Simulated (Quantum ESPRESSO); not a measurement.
# Band gap under strain: honeycomb GaN monolayer

Runs of a honeycomb GaN monolayer, by vdW-DF-cx in Quantum ESPRESSO; each point is a run of its own.

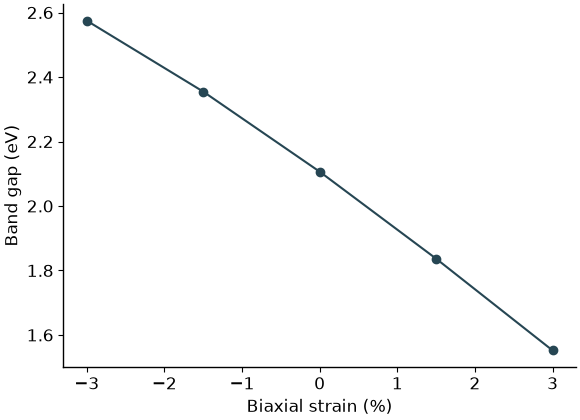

The gap is 2.11 eV in the starting cell, from which the strain counts, 2.57 eV at −3 % and 1.55 eV at +3 %. The gaps are taken between the mesh's k-points, so a finer mesh can make them a little smaller.

| Biaxial strain (%) | Band gap (eV) |
| --- | --- |
| −3 | 2.57 |
| −1.5 | 2.35 |
| 0 | 2.11 |
| 1.5 | 1.84 |
| 3 | 1.55 |

Values given without a source come from calculations.

The run (Quantum ESPRESSO, whole script of 5 runs, vdW-DF-cx, GaN, k-mesh 12×12×1, cutoff 40 Ry) took 5.7 min on 2 MPI ranks of AMD EPYC 7R43 (Zen 3), shared host.

[This study's Quantum ESPRESSO runs used version 7.5.]
